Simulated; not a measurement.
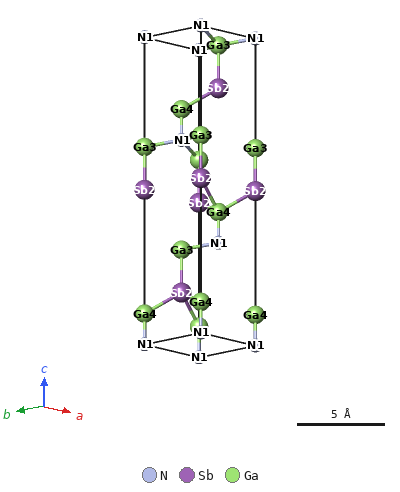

**Figure 1.** The structure as given in the input (ball-and-stick view of the cell 3 times as large as that of the calculation, set on its symmetry axes, seen at an oblique angle; atoms are numbered from 1 in the order of the input). An atom can appear more than once, as a periodic image. Near neighbours in the periodic cell (some may lie outside the picture): N has 4 Ga at 1.93 to 2.20 Å; Sb has 4 Ga at 2.54 to 2.70 Å; Ga has 3 N at 2.20 Å and 1 Sb at 2.70 Å; Ga has 1 N at 1.93 Å and 3 Sb at 2.54 Å.

## Run report: Ga$_{2}$SbN, single-point calculation

System: Ga$_{2}$SbN (R3m, 4 atoms in the cell).
Method: independent-particle optics of r2SCAN bands, plane waves, PAW, no spin polarisation.

The structure was built on a prototype by a generator; it need not be a known phase. The geometry comes from this level: r2SCAN. Figures and captions count atoms from 1; the log counts them from 0 in places.

### Input file
```yaml
crystal:
  lattice:
    - [1.8618282569, 1.0749270453, 6.4465825599]
    - [-1.8618282569, 1.0749270453, 6.4465825599]
    - [0.0, -2.1498540906, 6.4465825599]
  atoms:
    - { symbol: "N", position: [0.0012379445, 0.0012379445, 0.0012379445] }
    - { symbol: Sb, position: [0.5041039002, 0.5041039002, 0.5041039002] }
    - { symbol: Ga, position: [0.643657188, 0.643657188, 0.643657188] }
    - { symbol: Ga, position: [0.1010009673, 0.1010009673, 0.1010009673] }
kpoints:
  mp_grid: { grid: [6, 6, 6] }
hamiltonian:
  xc: r2scan
scf:
  occupations: { method: fermi_dirac, width: 0.02 }
output:
  optics:
    e_range: [0, 12]
    de: 0.05
    sigma: 0.1
    bands: { spectra_wanted_up_to: 12 }
```

Run on 4 threads of Intel Xeon (Granite Rapids), 32 GiB of memory available, shared host.

Launch command:
```bash
dft run input.yaml --threads 4 --pin off --max-ram 3686MiB --backend cpu --events-out ev --progress --plain --runs-dir out
```

### Log
```
basis.fft_grid_basis auto: the FFT boxes are laid along the combinations [[1, 0, -1], [0, 1, -1], [0, 0, 1]] of the cell's own vectors, 3.724, 3.724 and 6.796 Å long. The dense box has 30×30×50 points. Along the cell's own vectors, as sized, it would have 50×50×50, 2.78 times as many. Of the 6 symmetry operations that the crystal satisfies within crystal.symmetry.tolerance (time reversal apart; of a slab, those that keep its plane) the dense box along the cell's own vectors carries 6, and the one as laid loses 4 of those. basis.fft_grid_basis: typed keeps the cell's own vectors: state it where this run's energies or levels are differenced outside the engine with another run's, or held beside a run that keeps those vectors.
Engine: dft, x86_64-unknown-linux-gnu
Pseudopotentials: kind: paw
Pseudopotential: N, paw, valence charge 5, recommended cutoff 500 eV (meta_gga), N.paw
Pseudopotential: Sb, paw, valence charge 15, recommended cutoff 500 eV (meta_gga), Sb.paw
Pseudopotential: Ga, paw, valence charge 13, recommended cutoff 500 eV (meta_gga), Ga.paw
Functional definition: r2SCAN
  parameter k0 = 0.174
  parameter k1 = 0.065
  parameter a1 = 4.9479
  exchange = r2scan_x(k0 = k0, k1 = k1, a1 = a1)
  correlation = r2scan_c
Crystal: 4 atoms, lattice volume = 77.410 Å³
Basis set: ecut = 500 eV, 1967 PW (Γ), FFT grids on a1−a3, a2−a3, a3, exchange–correlation on 120×120×200 points (64 copies of the dense FFT grid, shifted against one another)
Bands: 28, of which v1, the nominal top of the filled ones, is band 23 counted from 1 (22 counted from 0)
Symmetry: 6 space group operations
Space group: R3m (ITA 160), of the structure as read, at distance tolerance 4.3e-5 Å
k-points: 32 of 216 (time reversal used)
Non-local potential: N, projectors of the file, l = 0: 2, l = 1: 2, l = 2: 1
Non-local potential: Sb, projectors of the file, l = 0: 2, l = 1: 2, l = 2: 2, l = 3: 2
Non-local potential: Ga, projectors of the file, l = 0: 2, l = 1: 2, l = 2: 3, l = 3: 1
PAW form: soft (Blöchl's): semilocal exchange-correlation on the pseudo side does not see the compensation charge
PAW frozen core: N, regenerated for the run's functional (the file was generated under x = pbe(κ = 0.804, μ = 0.2195149727645171), c = pbe(β = 0.06672455060314922))
PAW frozen core: Sb, regenerated for the run's functional (the file was generated under x = pbe(κ = 0.804, μ = 0.2195149727645171), c = pbe(β = 0.06672455060314922))
PAW frozen core: Ga, regenerated for the run's functional (the file was generated under x = pbe(κ = 0.804, μ = 0.2195149727645171), c = pbe(β = 0.06672455060314922))
PAW one-centre angular grid: N, 302 points (default); XC on 160 Gauss nodes
PAW one-centre angular grid: Sb, 590 points (default); XC on 160 Gauss nodes
PAW one-centre angular grid: Ga, 590 points (default); XC on 160 Gauss nodes
Initial density: superposition of atomic densities (neutral atoms: chi_scale 0, normalization atom), corrected by the library's trained network
Initial wavefunctions: pseudopotential atomic-orbital guess
Functional: x = r2scan, c = r2scan; τ floored in thin density (d = 2e-4 eV/Å³)
SCF iter   1: F=—  HF=-14463.814726 eV  |F-HF|=—  |Δ(HF+E_count)|=         —  Δρ=9.11e-3  dr2=3.61e-2  dr2_τ=3.53e-2  ethr=1.77e-3  ⟨swp⟩=6.4  Hψ=4343  notcnv=0
preconditioner: auto → LDOS  [metal: Δε(μ)=0.028 eV  Ē_g=15.323 eV  σ=0.020 eV  W_gap=0.33  n_scr=22 (ndim 8)  ℏωp=25.3 eV  f_vac=0.025  D(μ)=1.99/eV (n_scr^D=16)  β→1.0]
SCF iter   2: F=—  HF=-14463.870464 eV  |F-HF|=—  |Δ(HF+E_count)|=   5.57e-2  Δρ=7.10e-3  dr2=3.04e-2  dr2_τ=8.88e-4  ethr=7.84e-5  ⟨swp⟩=3.0  Hψ=2040  notcnv=0  defer=21
SCF iter   3: F=—  HF=-14463.842453 eV  |F-HF|=—  |Δ(HF+E_count)|=   2.80e-2  Δρ=1.45e-3  dr2=8.85e-4  dr2_τ=1.24e-5  ethr=6.60e-5  ⟨swp⟩=2.3  Hψ=1602  notcnv=0  defer=21
SCF iter   4: F=—  HF=-14463.842019 eV  |F-HF|=—  |Δ(HF+E_count)|=   4.33e-4  Δρ=3.43e-4  dr2=1.11e-4  dr2_τ=1.96e-5  ethr=1.92e-6  ⟨swp⟩=2.0  Hψ=1592  notcnv=0  defer=21
SCF iter   5: F=—  HF=-14463.841999 eV  |F-HF|=—  |Δ(HF+E_count)|=   2.04e-5  Δρ=1.10e-4  dr2=1.48e-5  dr2_τ=2.00e-7  ethr=2.41e-7  ⟨swp⟩=2.0  Hψ=1609  notcnv=0  defer=21
SCF iter   6: F=—  HF=-14463.842001 eV  |F-HF|=—  |Δ(HF+E_count)|=   2.24e-6  Δρ=7.54e-5  dr2=3.77e-6  dr2_τ=8.40e-8  ethr=3.21e-8  ⟨swp⟩=2.0  Hψ=1450  notcnv=0  defer=21
SCF iter   7: F=—  HF=-14463.842001 eV  |F-HF|=—  |Δ(HF+E_count)|=   1.56e-7  Δρ=2.08e-5  dr2=5.39e-7  dr2_τ=7.82e-9  ethr=8.20e-9  ⟨swp⟩=2.0  Hψ=1450  notcnv=0  defer=21
SCF iter   8: F=—  HF=-14463.842001 eV  |F-HF|=—  |Δ(HF+E_count)|=   3.34e-8  Δρ=7.41e-6  dr2=3.98e-8  dr2_τ=7.74e-10  ethr=1.17e-9  ⟨swp⟩=2.0  Hψ=1418  notcnv=0  defer=21
SCF iter   9: F=—  HF=-14463.842001 eV  |F-HF|=—  |Δ(HF+E_count)|=   2.28e-8  Δρ=1.71e-6  dr2=3.45e-9  dr2_τ=1.53e-10  ethr=8.66e-11  ⟨swp⟩=2.8  Hψ=1545  notcnv=0  defer=21
SCF iter  10: F=—  HF=-14463.842001 eV  |F-HF|=—  |Δ(HF+E_count)|=  3.64e-11  Δρ=6.20e-7  dr2=3.73e-10  dr2_τ=1.73e-11  ethr=7.49e-12  ⟨swp⟩=2.0  Hψ=1610  notcnv=0  defer=21
SCF iter  11: F=—  HF=-14463.842001 eV  |F-HF|=—  |Δ(HF+E_count)|=  2.91e-11  Δρ=2.07e-7  dr2=7.39e-11  dr2_τ=1.78e-12  ethr=1.00e-12  ⟨swp⟩=2.0  Hψ=1609  notcnv=0  defer=21
SCF iter  12: F=-14463.842001 eV  HF=-14463.842001 eV  |F-HF|=0.00e0  |Δ(HF+E_count)|=  7.28e-12  Δρ=6.82e-8  dr2=3.54e-12  dr2_τ=2.10e-13  ethr=1.00e-12  ⟨swp⟩=5.1  Hψ=2490  notcnv=0
SCF 1 converged in 12 iterations: F = -14463.842001 eV  dr2 = 3.54e-12
  greatest PAW one-centre occupation: 0.995 electrons in one spin orbital (limit 2), on the Ga atom at site 2 (counted from 0), in its partial waves of l = 2
```

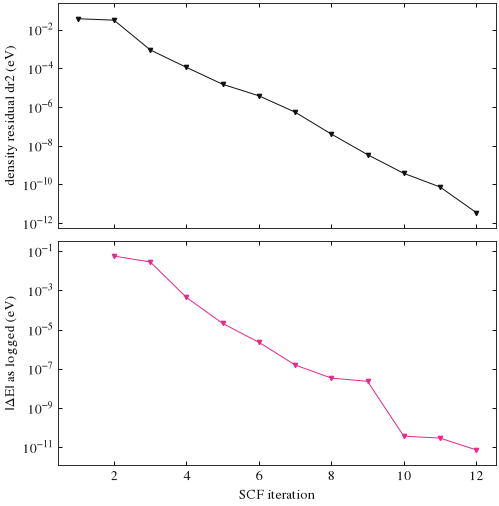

**Figure 2.** Convergence of the self-consistent field: density residual dr2 and size of the energy change against the SCF iteration. The residual falls at every step.

```
NSCF: frozen V_eff on 32 k-points
Optics k sum: 0 of 32 k-points
Optics k sum: 2 of 32 k-points
Optics k sum: 4 of 32 k-points
Optics k sum: 5 of 32 k-points
Optics k sum: 7 of 32 k-points
Optics k sum: 8 of 32 k-points
Optics k sum: 10 of 32 k-points
Optics k sum: 12 of 32 k-points
Optics k sum: 13 of 32 k-points
Optics k sum: 15 of 32 k-points
Optics k sum: 16 of 32 k-points
Optics k sum: 18 of 32 k-points
Optics k sum: 20 of 32 k-points
Optics k sum: 21 of 32 k-points
Optics k sum: 23 of 32 k-points
Optics k sum: 24 of 32 k-points
Optics k sum: 26 of 32 k-points
Optics k sum: 28 of 32 k-points
Optics k sum: 29 of 32 k-points
Optics k sum: 31 of 32 k-points
Optics k sum: 32 of 32 k-points
Optics k sum: 0 of 32 k-points
Optics k sum: 2 of 32 k-points
Optics k sum: 4 of 32 k-points
Optics k sum: 5 of 32 k-points
Optics k sum: 7 of 32 k-points
Optics k sum: 8 of 32 k-points
Optics k sum: 10 of 32 k-points
Optics k sum: 12 of 32 k-points
Optics k sum: 13 of 32 k-points
Optics k sum: 15 of 32 k-points
Optics k sum: 16 of 32 k-points
Optics k sum: 18 of 32 k-points
Optics k sum: 20 of 32 k-points
Optics k sum: 21 of 32 k-points
Optics k sum: 23 of 32 k-points
Optics k sum: 24 of 32 k-points
Optics k sum: 26 of 32 k-points
Optics k sum: 28 of 32 k-points
Optics k sum: 29 of 32 k-points
Optics k sum: 31 of 32 k-points
Optics k sum: 32 of 32 k-points
Optics k sum: 0 of 32 k-points
Optics k sum: 2 of 32 k-points
Optics k sum: 4 of 32 k-points
Optics k sum: 5 of 32 k-points
Optics k sum: 7 of 32 k-points
Optics k sum: 8 of 32 k-points
Optics k sum: 10 of 32 k-points
Optics k sum: 12 of 32 k-points
Optics k sum: 13 of 32 k-points
Optics k sum: 15 of 32 k-points
Optics k sum: 16 of 32 k-points
Optics k sum: 18 of 32 k-points
Optics k sum: 20 of 32 k-points
Optics k sum: 21 of 32 k-points
Optics k sum: 23 of 32 k-points
Optics k sum: 24 of 32 k-points
Optics k sum: 26 of 32 k-points
Optics k sum: 28 of 32 k-points
Optics k sum: 29 of 32 k-points
Optics k sum: 31 of 32 k-points
Optics k sum: 32 of 32 k-points
Optics k sum: 0 of 32 k-points
Optics k sum: 2 of 32 k-points
Optics k sum: 4 of 32 k-points
Optics k sum: 5 of 32 k-points
Optics k sum: 7 of 32 k-points
Optics k sum: 8 of 32 k-points
Optics k sum: 10 of 32 k-points
Optics k sum: 12 of 32 k-points
Optics k sum: 13 of 32 k-points
Optics k sum: 15 of 32 k-points
Optics k sum: 16 of 32 k-points
Optics k sum: 18 of 32 k-points
Optics k sum: 20 of 32 k-points
Optics k sum: 21 of 32 k-points
Optics k sum: 23 of 32 k-points
Optics k sum: 24 of 32 k-points
Optics k sum: 26 of 32 k-points
Optics k sum: 28 of 32 k-points
Optics k sum: 29 of 32 k-points
Optics k sum: 31 of 32 k-points
Optics k sum: 32 of 32 k-points
output.optics: what the bands over the 48 summed would add to eps1, eps2 and the energy-loss function is held between a lower and an upper bound (8 Lanczos steps). eps1, eps2 and their loss function (loss_summed_bands) are given on every row as the summed bands alone make them. Along an axis, on a row where the two bounds hold the loss function to about 1 % of the greater of itself and 0.5 % of |1/eps|, its cell (loss_completed) is given, with the completed eps1 and eps2 that it is formed of (a cell that is left empty reads nan in the table and null in the record). The two bounds hold it so along every axis on all 240 rows up to 12.000 eV. The run works to bound the rows up to 12.000 eV and no higher ones: a peak of the loss function over that energy may be left empty with no warning. To have the run work for it, set output.optics.bands.spectra_wanted_up_to to a higher energy. perfect_screening_sum, loss_f_sum_n_eff and, beside carriers, perfect_screening_limit are those of loss_summed_bands: over the bounded function the two sums would run over rows that are not all bounded, and lack what the bands left out lay past the top of the energy grid. Bounded is said of the bands left out alone, which are those that the basis at basis.ecutwfc holds: it says nothing of that cutoff, of the k-point mesh, of what the sum inside its cells errs by (eps2_relative_error), of the factors of all_electron_strengths, nor of how far the SCF is converged. The bands left out are taken at the k-points, and what their mean over the points' cells stands off that by is in neither bound: the run's estimate of it, which the test of a row counts in, is 0.08 % of |eps| at the most among the values given; where the mean stood off by over 0.5 % the points' spread read 0.1 to 3 times that
SCF converged after 12 iterations
Free energy (F): -14463.842001 eV
Harris-Foulkes:  -14463.842001 eV  (|F-HF|=0.00e0)
Internal energy: -14463.838949 eV  (E = F + TS)
E sigma→0 (E₀):  -14463.840475 eV
Entropy (-TS):   -0.003052 eV (-0.763 meV/atom)
Fermi energy:    9.637434 eV
--- Per-component energies (eV) ---
  E_band       = -290.053408
  E_kinetic    = 563.747887
  E_local      = -5810.550874  (includes V_loc(G=0)·N_el)
  E_nonlocal   = 1265.108640
  E_hartree    = 2679.247449
  E_xc         = -310.089483
  E_vxc        = -304.239237  (∫ρ·V_xc dr)
  E_paw        = -8740.721942  (= ΣΔE_a)
  E_vpaw       = -1380.702652  (= ΣTr[D̂ρ^β])
  E_aug_tail   = -0.000061  (compensation charges beyond the density's cutoff)
  E_vtau       = 18.087916  (kinetic-family band-sum trace: ∫τ·v_τ [+ j·A + Jᵃ·Aᵃ] dr)
  E_ewald      = -4109.750898
  E_core_change = -0.829667  (= ΣΔE_core)
  E_smearing   = -0.003052  (= −TS)
  E_closure    = -0.000000  (closes the sum)
  Σ components = -14463.842001   (vs F -14463.842001, Δ=0.00e0)
--- Band table (eV; the first three rows and the last of 32) ---
  k-point 0: bands = ["-20.4346", "-20.4346", "-20.4085", "-20.3908", "-20.3908", "-7.7159", "-6.7609", "-6.7609", "-6.7460", "-6.7058", "-6.7058", "-6.4569", "-6.4569", "-6.3447", "-6.3447", "-5.8740", "-2.9842", "1.5143", "6.2768", "6.2768", "6.9721", "7.4090", "10.5913", "10.5913", "13.3590", "14.2415", "14.2415", "14.4236"]
  k-point 1: bands = ["-20.4361", "-20.4297", "-20.4044", "-20.3926", "-20.3886", "-7.6856", "-6.7981", "-6.7549", "-6.7160", "-6.6966", "-6.6638", "-6.4747", "-6.4462", "-6.3600", "-6.3476", "-5.7398", "-2.6322", "1.8023", "4.6624", "6.0250", "7.0888", "7.7913", "8.9195", "9.6923", "12.7309", "13.6631", "14.2920", "14.9460"]
  k-point 2: bands = ["-20.4400", "-20.4225", "-20.4018", "-20.3896", "-20.3818", "-7.6434", "-6.8029", "-6.7492", "-6.7255", "-6.6717", "-6.5830", "-6.5133", "-6.4251", "-6.3835", "-6.3529", "-5.4005", "-1.6716", "2.1320", "3.5785", "4.8200", "5.5814", "6.3193", "8.5724", "10.2082", "11.7461", "12.9030", "13.7437", "15.4212"]
  k-point 31: bands = ["-20.4346", "-20.4346", "-20.4084", "-20.3908", "-20.3908", "-7.7056", "-6.7591", "-6.7591", "-6.7228", "-6.7051", "-6.7051", "-6.4589", "-6.4589", "-6.3452", "-6.3452", "-5.8259", "-3.3668", "3.4322", "4.0106", "6.2985", "6.2985", "8.8375", "10.4092", "10.4092", "12.2439", "14.2550", "14.4485", "14.4485"]
```

### File optics_head.txt
```
# E[eV]	eps2_interband_xx	eps2_interband_yy	eps2_interband_zz	eps2_interband_xy	eps2_interband_xz	eps2_interband_yz	eps1_interband_xx	eps1_interband_yy	eps1_interband_zz	eps1_interband_xy	eps1_interband_xz	eps1_interband_yz	eps2_xx	eps2_yy	eps2_zz	eps2_xy	eps2_xz	eps2_yz	eps1_xx	eps1_yy	eps1_zz	eps1
# format = dft-optics/6
# intraband_term = drude
# n_periodic_directions = 3
# eps1_interband_at_0(xx yy zz xy xz yz) = 100.586241 100.586241 37.422055 0.000000 0.000000 -0.000000
# eps1_interband_at_0_completed(xx yy zz) = 100.698688 100.698688 37.534602
# k_sum = mesh_cells
# eps2_relative_error = 0.0033
# drude_weight_relative_error = 0.0588
# eps1_interband_at_0_relative_error = 0.0500
# f_sum_interband_n_eff(xx yy zz) = 18.307358 18.307358 19.112471
# f_sum_interband_n_eff_momentum_only(xx yy zz) = 13.287667 13.287667 14.086471
# fermi_ev = 9.511711
# fermi_mp_grid = 6 6 6
# fermi_mp_shift = 0 0 0
# occupation_method = fermi_dirac
# smearing_width_ev = 2e-2
# drude_damping_ev = 0e0
# drude_plasma_energy_squared_ev2(xx yy zz xy xz yz) = 18.507305 18.507305 5.111906 -0.000000 0.000000 -0.000000
# drude_plasma_energy_ev(xx yy zz) = 4.302012 4.302012 2.260953
# f_sum_intraband_n_eff(xx yy zz) = 1.039030 1.039030 0.286991
# unresolved_interband_energy_squared_ev2(xx yy zz xy xz yz) = 0.000000 0.000000 0.000000 0.000000 0.000000 0.000000
# f_sum_unresolved_interband_n_eff(xx yy zz) = 0.000000 0.000000 0.000000
# f_sum_n_eff(xx yy zz) = 19.346388 19.346388 19.399462 of n_electrons = 46.000000
# loss_f_sum_n_eff(xx yy zz) = 19.344162 19.344162 19.396452
# perfect_screening_sum(xx yy zz) = 1.000000 1.000000 1.000000
# perfect_screening_sum_on_rows(xx yy zz) = 0.999999 0.999999 1.000025
# perfect_screening_limit(xx yy zz) = 1.000000 1.000000 1.000000
# the maxima of the summed bands' own loss function (the loss_summed_bands columns) are measured between the rows too: peak_sampling_summed_bands says what part of their heights the rows count for, and missed_extrema_summed_bands lists those of which they count for under four fifths, the half width
# peak_sampling_summed_bands_xx(least_part_sampled least_sampled_at_ev n_extrema n_missed) = 9.979777e-1 1.9052070557244798 11 0
# peak_sampling_summed_bands_yy(least_part_sampled least_sampled_at_ev n_extrema n_missed) = 9.979777e-1 1.9052070557244793 11 0
# peak_sampling_summed_bands_zz(least_part_sampled least_sampled_at_ev n_extrema n_missed) = 9.959635e-1 7.371940915173969 11 0
# peak_sampling_completed and missed_extrema_completed say the same of the loss function that is bounded in the bands left out (the loss_completed columns), of its maxima between two points that are bounded alone
# peak_sampling_completed_xx(least_part_sampled least_sampled_at_ev n_extrema n_missed) = 9.981852e-1 2.8205955609772646 10 0
# peak_sampling_completed_yy(least_part_sampled least_sampled_at_ev n_extrema n_missed) = 9.981852e-1 2.8205955609772655 10 0
# peak_sampling_completed_zz(least_part_sampled least_sampled_at_ev n_extrema n_missed) = 9.962696e-1 7.371109596930827 11 0
# n_bands = 48
# n_bands_set_by = photon_energy
# the loss_summed_bands columns' heights are not shown to be converged in n_bands (drawn for output.optics.bands)
# valid_up_to_ev = 19.596005
# evaluated_top_ev = 53.750000
# all_electron_strengths = true
# band_completion = completed
# the eps1, eps2 and loss_summed_bands columns, and eps_inf_summed_bands or eps1_interband_at_0, are the summed bands' own on every row. eps_inf is eps_inf_completed where that is given along all three axes. loss_summed_bands is the loss function of that eps1 and eps2 (beside carriers the total's).
# response = whole
# tolerance = 0.01
# method = lanczos_chains
# lanczos_steps = 8
# chains_run = together
# ended_by = wanted_rows_settled
# boundable_up_to_ev = 19.596005
# wanted_up_to_ev = 12.000000
# the run works to bound the rows up to wanted_up_to_ev and no higher ones, so that a peak of the completed columns over that energy may read nan with no warning: a higher spectra_wanted_up_to under output.optics.bands (a deck at auto types it in the place of auto) has the run work for it too
# change_inside_cells = 0.0008 (estimated)
# the bands left out are taken at the k-points, and what their mean over the points' cells stands off that by is in neither bound: this much, as a part of |eps| at the most among the values given, which the test of a row counts in (under method = linear_solves it holds an estimate of how far a sum a
# bound_at_0(xx yy zz) = bounded bounded bounded
# rows_by_bound_xx(bounded bounds_too_wide limited_by_band_error limited_by_mesh_spread above_boundable_range not_finite) = 240 0 0 0 0 0
# rows_by_bound_yy(bounded bounds_too_wide limited_by_band_error limited_by_mesh_spread above_boundable_range not_finite) = 240 0 0 0 0 0
# rows_by_bound_zz(bounded bounds_too_wide limited_by_band_error limited_by_mesh_spread above_boundable_range not_finite) = 240 0 0 0 0 0
# bounded_ranges_ev_xx = 0.050000-12.000000
# bounded_ranges_ev_yy = 0.050000-12.000000
# bounded_ranges_ev_zz = 0.050000-12.000000
```

### Key numbers

```csv
quantity,value
outcome,converged
space group (tolerance 0.01 Å),R3m (160)
electrons treated,46
free energy,−14463.8420 eV
Fermi energy,9.637 eV
band gap,none (metallic)
wall time,1.8 min (CPU time 6.1 min)
peak memory,1.2 GiB
```

The program warns: the optical spectrum is taken on partly filled bands.
